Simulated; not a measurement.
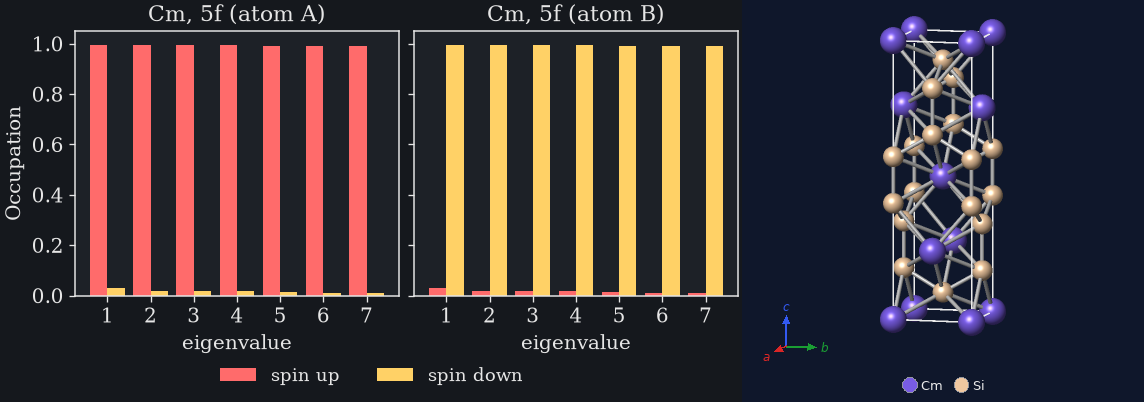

Eigenvalues of the local occupation matrix of the f shell, one panel for each unlike atom (Löwdin-orthogonalised atomic projectors). The structure is drawn too.

System: CmSi$_{2}$, space group I4_1/amd (No. 141), 6 atoms in the cell, ThSi2 type.

```cif
data_structure
_symmetry_space_group_name_H-M 'I4_1/amd:1'
_symmetry_Int_Tables_number 141
_cell_length_a 3.9573
_cell_length_b 3.9573
_cell_length_c 13.7595
_cell_angle_alpha 90.000
_cell_angle_beta 90.000
_cell_angle_gamma 90.000
_cell_volume 215.48
loop_
_atom_site_label
_atom_site_type_symbol
_atom_site_symmetry_multiplicity
_atom_site_Wyckoff_symbol
_atom_site_fract_x
_atom_site_fract_y
_atom_site_fract_z
_atom_site_occupancy
Cm1 Cm 4 a 0.00000 0.00000 0.00000 1
Si1 Si 8 e 0.00000 0.00000 0.41650 1
```

Computed with an electronic-structure code: DFT PBE+U, scalar-relativistic, plane waves, PAW, Ueff = 4 eV on Cm f, spin-polarised, 8×8×8 k mesh, 420 eV cutoff, Gaussian smearing of 0.05 eV.

> What configuration do these occupations show?

Counting eigenvalues over 0.6 as filled, Cm (atom A) has 7 filled f states (f⁷), 7 up and 0 down; the eigenvalues sum to 7.1; Cm (atom B) has 7 filled f states (f⁷), 0 up and 7 down; the eigenvalues sum to 7.1. The small eigenvalues come from mixing with neighbours' orbitals.

The run may have settled in a state above the lowest, so this need not be the ground state. The cell is at 11 GPa in this functional. Spin-orbit coupling is left out, which matters for Cm.

Cost: the PBE+U single point behind this (6 atoms in its input) took 8.1 s of wall time on 8 threads of Arm Neoverse V1, with a peak memory of 0.86 GiB. Launch command: `dft run input.yaml --threads 8 --pin off --max-ram 12288MiB --backend cpu --events-out ev --progress --plain --runs-dir out`. The host was shared, and the program was a development build.
